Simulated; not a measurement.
# Single-point calculation of Ga4N4O (part 1 of 2)

System: Ga4N4O (slab, 9 atoms in the cell).
Method: DFT, PBE, dispersion d3bj, plane waves, PAW, PAW set soft_1, spin-polarised.

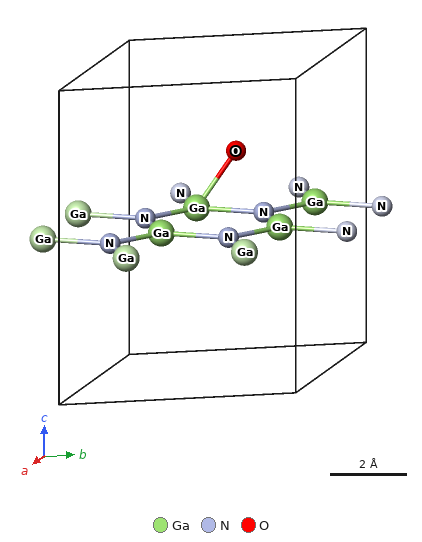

The input geometry (ball-and-stick view of the cell of the calculation, with the vacuum cut short, seen slightly off an axis; neighbours outside the cell are drawn fainter).

## Summary

```csv
quantity,value
outcome,converged
electrons treated,78
free energy,−17232.9685 eV
Fermi energy,−2.203 eV
gap on the k-point mesh,1.32 eV
net moment of the cell,0.00 μB
integrated absolute moment,0.00 μB
largest force (length of the vector),2.803 eV/Å
hardware,"2 threads of Arm Neoverse V2, 24 GiB of memory available, shared host"
wall time,67 s (CPU time 2.2 min)
peak memory,1 GiB
```

## Remarks

Settings chosen away from the usual ones: kpoints.mp_grid.grid set to [5, 5, 1] (from [6, 6, 1]); scf.mixing.preconditioner set to local_kerker; basis.ecutwfc removed. These settings are looser than, or depart from, a standard set-up, so the numbers are not reference values for this system. The program warns: some starting moments were not kept; the state was not tested for a lower one.

## Input
```yaml
crystal:
  lattice:
    - [6.4131457183, 0.0, 0.0]
    - [-3.2065728592, 5.5539471103, 0.0]
    - [0.0, 0.0, 15.5]
  atoms:
    - { symbol: Ga, position: [0.1666666667, 0.3333333333, 0.2580645161] }
    - { symbol: Ga, position: [0.1666666667, 0.8333333333, 0.2580645161] }
    - { symbol: Ga, position: [0.6666666667, 0.3333333333, 0.2580645161] }
    - { symbol: Ga, position: [0.6666666667, 0.8333333333, 0.2580645161] }
    - { symbol: "N", position: [0.3333333333, 0.1666666667, 0.2580645161] }
    - { symbol: "N", position: [0.3333333333, 0.6666666667, 0.2580645161] }
    - { symbol: "N", position: [0.8333333333, 0.1666666667, 0.2580645161] }
    - { symbol: "N", position: [0.8333333333, 0.6666666667, 0.2580645161] }
    - { symbol: O, position: [0.1666666667, 0.5, 0.3541709607], spin: 2.0 }
kpoints:
  mp_grid: { grid: [5, 5, 1] }
hamiltonian:
  xc: pbe
  pseudopotentials: { kind: paw, paw: { folder: soft_1 } }
  dispersion: d3bj
scf:
  occupations: { method: gaussian, width: 0.05 }
  mixing: { preconditioner: local_kerker }
output:
  forces: true
  eigenvalues: true
magnetization:
  spin_polarized: true
efield:
  axis: 3
  dipole_correction: true
  ramp_width: 0.04
```

Launch command:
```bash
dft run input.yaml --threads 2 --pin off --max-ram 6144MiB --backend cpu --events-out ev --progress --plain --runs-dir out
```

## What the program printed
```
Engine: dft, aarch64-unknown-linux-gnu
Pseudopotentials: kind: paw
Pseudopotential: Ga, paw, valence charge 13, recommended cutoff 420 eV (normal), [file]
Pseudopotential: N, paw, valence charge 5, recommended cutoff 420 eV (normal), [file]
Pseudopotential: O, paw, valence charge 6, recommended cutoff 420 eV (normal), [file]
Functional definition: PBE
  parameter kappa = 0.804
  parameter beta = 0.06672455060314922
  exchange = pbe_x(kappa = kappa, mu = beta*pi^2/3)
  correlation = pbe_c(beta = beta)
Crystal: 9 atoms, lattice volume = 552.083 Å³
Basis set: ecut = 420 eV, 10863 PW (Γ), exchange–correlation on 90×90×216 points (8 copies of the dense FFT grid, shifted against one another)
Bands: 49, of which v1, the nominal top of the filled ones, is band 39 counted from 1 (38 counted from 0)
Symmetry: 1 space group operations
k-points: 13 of 25 (time reversal used)
Non-local potential: Ga, projectors of the file, l = 0: 2, l = 1: 2, l = 2: 3, l = 3: 1
Non-local potential: N, projectors of the file, l = 0: 2, l = 1: 2, l = 2: 1
Non-local potential: O, projectors of the file, l = 0: 2, l = 1: 2, l = 2: 1
PAW form: soft (Blöchl's): semilocal exchange-correlation on the pseudo side does not see the compensation charge
PAW one-centre angular grid: Ga, 590 points (default); XC on 64 Gauss nodes
PAW one-centre angular grid: N, 110 points (default); XC on 64 Gauss nodes
PAW one-centre angular grid: O, 110 points (default); XC on 64 Gauss nodes
Initial density: superposition of atomic densities (neutral atoms: chi_scale 0, normalization atom)
Starting moments: Σ|m| = 2 μB on 1 of 9 sites
Initial wavefunctions: pseudopotential atomic-orbital guess
Functional: x = pbe(κ = 0.804, μ = 0.2195149727645171), c = pbe(β = 0.06672455060314922)
spin=Collinear: local-Kerker preconditioning applied to the charge; magnetization (m = ρ↑ − ρ↓) channel mixes plain (no charge-response kernel on spin).
```
